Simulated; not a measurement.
# The crystal structure of ZnCdTe₂

ZnCdTe₂, tetragonal, space group P4̄m2 (No. 115), a = 4.464 Å and c = 6.384 Å. This is the relaxed structure, by r²SCAN.

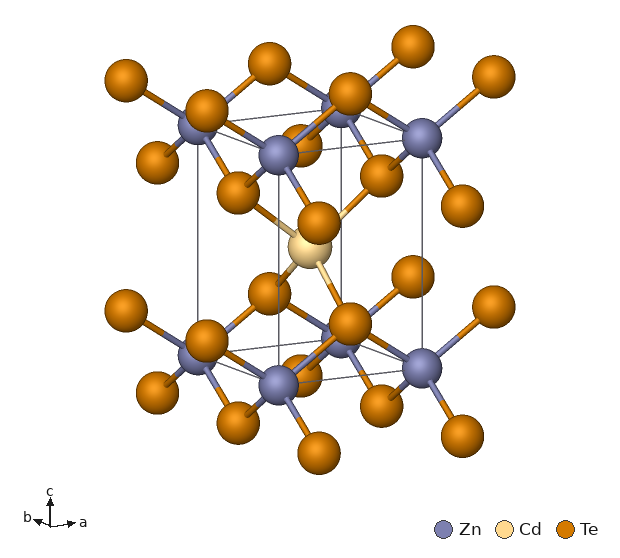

The frame is the conventional cell. Atoms beyond the cell are drawn where they complete the neighbours of those inside.

## Exercises

1. By how many Te atoms is Zn surrounded, and in which shape?
2. By how many Te atoms is Cd surrounded, and in which shape?

## Answers

1. Four Te, at the corners of a tetrahedron, 2.67 Å away.
2. Four Te, at the corners of a tetrahedron, 2.82 Å away.

The structure was constructed for the calculation and doesn't come from an experiment.

Measured cost: 67 s on 4 threads of Intel Xeon at 2.50GHz (Skylake/Cascade Lake), shared host (cell relaxation, r2SCAN, ZnCdTe2, 4 atoms, k-mesh 6×6×4, cutoff 500 eV).
